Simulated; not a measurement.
# Run report: Si$_{2}$H$_{4}$O, single-point calculation

System: Si$_{2}$H$_{4}$O.
Method: PBE/def2-TZVP, RKS.

The geometry was optimised with PBE0/def2-SVP.

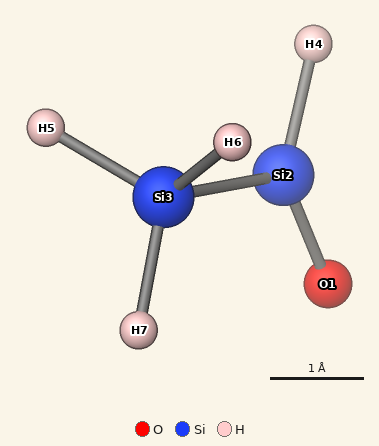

*The input geometry (ball-and-stick view, seen at an oblique angle; atoms are numbered from 1 in the order of the input).*

Input file:
```yaml
crystal:
  periodic: [false, false, false]
  atoms:
    - {symbol: O, position_ang: [-1.146722, 1.356999, -1.341313]}
    - {symbol: Si, position_ang: [0.174136, 0.862072, -0.728362]}
    - {symbol: Si, position_ang: [0.306935, -0.816869, 0.918233]}
    - {symbol: H, position_ang: [1.505708, 1.420862, -1.141023]}
    - {symbol: H, position_ang: [0.985103, -0.249796, 2.124345]}
    - {symbol: H, position_ang: [1.137877, -1.940622, 0.386447]}
    - {symbol: H, position_ang: [-1.065036, -1.288047, 1.256072]}
basis:
  gaussian: {orbitals: def2-TZVP}
hamiltonian: {xc: pbe}
```

Machine: 1 thread of Arm Neoverse V1, 24 GiB of memory available, shared host.

Launch command:
```bash
dft run job.yaml --threads 1 --pin off --max-ram 3480MiB --events-out events.jsonl --progress --plain --runs-dir runs
```

What the program printed:
```
Functional definition: PBE
  name "PBE"
  parameter kappa = 0.804
  parameter beta = 0.06672455060314922
  exchange = pbe_x(kappa = kappa, mu = beta*pi^2/3)
  correlation = pbe_c(beta = beta)
831 factors; their error is unknown
mean field evaluation 1: about -17847.8842 eV, gradient 7.4e1 eV
mean field evaluation 2: about -17644.8269 eV, gradient 2.0e2 eV
mean field evaluation 4: about -17857.2441 eV, gradient 1.6e1 eV
mean field evaluation 8: about -17858.0539 eV, gradient 4.0e-1 eV
mean field evaluation 16: about -17858.0426 eV, gradient 2.0e-5 eV
mean field -17858.04256350 eV, -656.2709595926 hartree, gradient 2.0e-5 eV, S^2 0.000000; 0 other end points of the search recorded, 0 dependent functions left out
reference -17858.04260650 eV, -656.2709611728 hartree; 20, 20 occupied and 109, 109 virtual orbitals, 831 factors
Total energy: -17858.04260650 eV, -656.2709611728 hartree
```

Key numbers:

| quantity | value |
| --- | --- |
| outcome | converged |
| total energy | −656.270961 hartree |
| basis functions | 129 |
| SCF solution under orbital rotations | stable |
| wall time | 1.9 s |
| peak memory | 0.13 GiB |
